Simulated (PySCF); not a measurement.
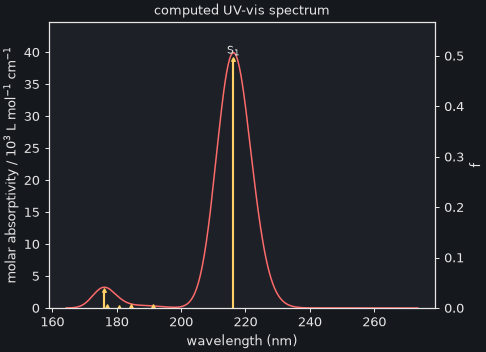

Computed absorption of C₇H₁₂, SMILES C=CC(=C)C(C)C. Vertical TDDFT excitations, PBE0/def2-SVPD, PySCF 2.14.0, at a GFN2-xTB geometry (no frequency check), gas phase. The lowest 6 singlet states are shown; each is broadened by a Gaussian of 1/e half-width 0.20 eV. Sticks give oscillator strengths (right axis).

Does any vertical transition fall in the visible?

Answer. No singlet lies below 3.1 eV (beyond 400 nm), so at this level no vertical transition falls in the visible.

Where is the maximum of the broadened curve, and how high is it?

Answer. At about 5.7 eV (216 nm), with ε near 40000 L mol⁻¹ cm⁻¹.

Note: states above the negative HOMO energy depend on the basis; the tight-binding geometry is rougher than a DFT one and adds to the error; one conformer of a flexible molecule; core orbitals are frozen in the response.

Timing: the TDDFT PBE0/def2-SVPD run behind this (19 atoms in its input) took 26 s (wall time) on one thread of Intel Xeon 6975P-C, with a peak memory of 0.92 GiB. The host was shared, so the time is rough.
